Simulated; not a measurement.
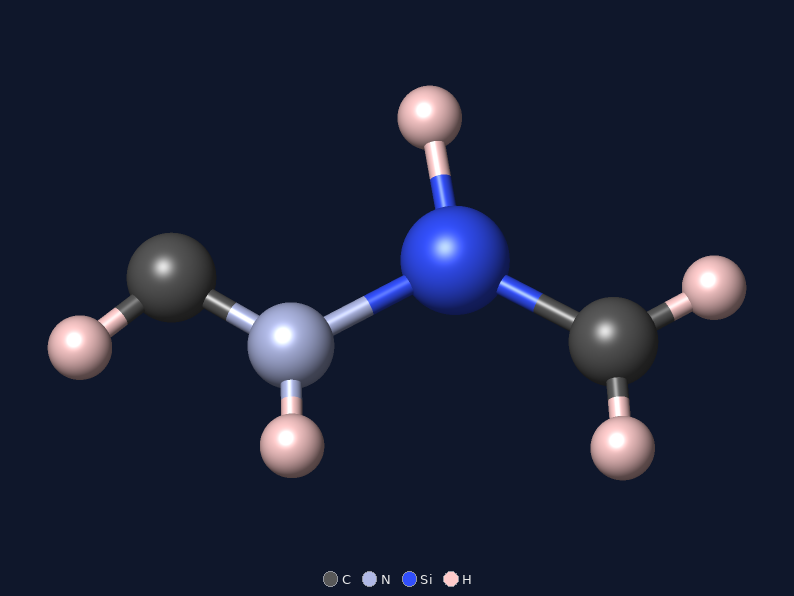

Rendered structure (ball-and-stick style). Every bond is drawn as one stick, whatever its order.

The geometry was computed by an optimisation with PBE0-D4/def2-TZVP. No frequency run is at hand to confirm it as a minimum.

Count the atoms of each element.

Answer. C₂H₅NSi, 9 atoms: 2 carbon, 5 hydrogen, 1 nitrogen and 1 silicon.

Count the bonded pairs by element.

Answer. 3 C–H, 1 C–N, 1 N–Si, 1 N–H, 1 C–Si, 1 Si–H. Sticks follow a distance rule.

The parts below concern this one geometry. Atoms keep their numbers from picture to picture.

Electronic properties

No frequency run is at hand to confirm it as a minimum. Properties computed with RKS B3LYP-D4/def2-TZVPP.

Give the dispersion correction at this level.

Answer. −27.9 kJ/mol.

Dipole moment

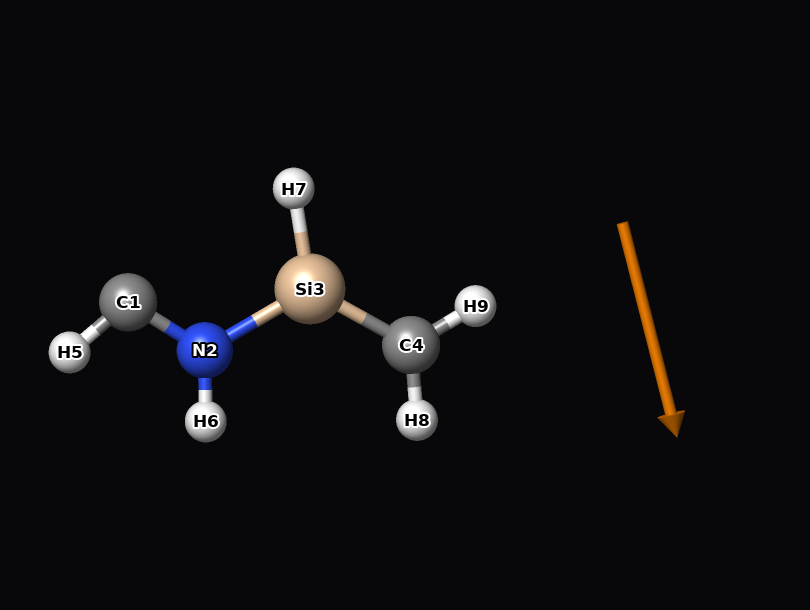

The arrow beside the molecule shows the direction of the dipole moment, from the negative to the positive end (its length means nothing). No frequency run is at hand to confirm it as a minimum. Properties computed with RKS PBE0-D4/def2-TZVP.

How large is the dipole moment?

Answer. 2.18 D; it points from the side of H7 to the side of H8 (the outermost atoms at the two ends).

Charges

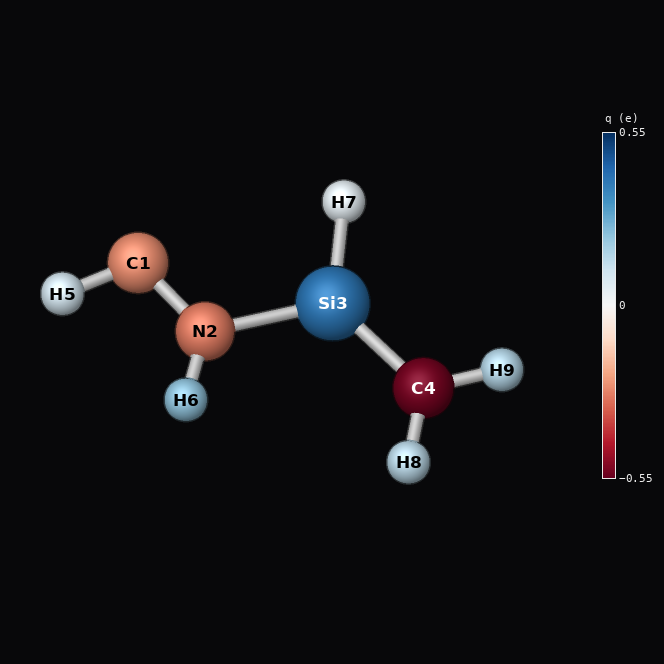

Atoms are coloured by their Mulliken charges. No frequency run is at hand to confirm it as a minimum. Level of theory: RKS PBE0-D4/def2-TZVP.

List the Mulliken charges.

| atom | value (e) |
| --- | --- |
| C1 | −0.25 |
| N2 | −0.28 |
| Si3 | 0.40 |
| C4 | −0.53 |
| H5 | 0.10 |
| H6 | 0.22 |
| H7 | 0.05 |
| H8 | 0.15 |
| H9 | 0.16 |

Mulliken values depend strongly on the basis set and can even reverse the polarity of a bond.

Wall-clock times with 9 atoms in the input: B3LYP-D4/def2-TZVPP, 2.9 s; PBE0-D4/def2-TZVP, 29 s. They ran on 2 threads of Arm Neoverse V1. Launch command: `dft run in.yaml --threads 2 --pin off --events-out ev --progress --plain --max-ram 4352MiB`. The times give a sense of scale, and aren't a controlled comparison. The hosts were shared, so the times are rough. The program was a development build.
